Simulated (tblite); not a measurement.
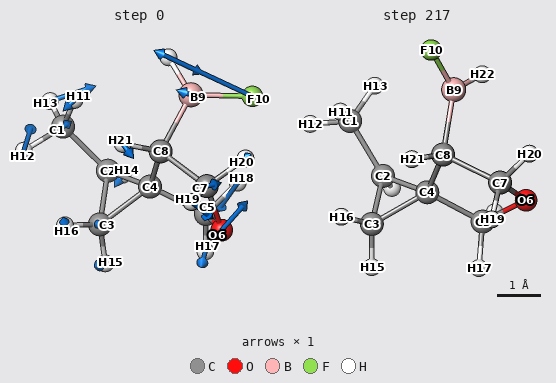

The structure of C₇H₁₂BFO before (left) and after (right) a relaxation, at one scale. The blue arrows give the displacements, at their true length.

The picture is a ball-and-stick view, seen at a tilt.

The calculation used GFN2-xTB geometry optimisation, gas phase (tblite). 

Q: What changed between the two?

A: F10 moves most after the best rigid fit: 2.78 Å. Largest moves by element: F 2.78 Å, H 1.24 Å, O 1.10 Å, C 0.43 Å, B 0.41 Å. Near-neighbour distances that change, for instance: B9–F10 1.448 → 1.316 Å, C4–C5 1.481 → 1.528 Å, C1–H12 1.134 → 1.089 Å, C4–C8 1.497 → 1.531 Å. Among the angles between lasting bonds that change: C1–C2–C3 109.9° → 120.1°, C2–C3–H15 110.4° → 118.8°, C4–C8–B9 106.8° → 114.2°. Groups turn about C8–B9 by about 130°, C5–O6 by about 70°, O6–C7 by about 65°. After 217 geometry steps the energy has fallen by 1.293 eV. The run took 2.9 s on 1 thread of Arm Neoverse N1, with other jobs on the host.
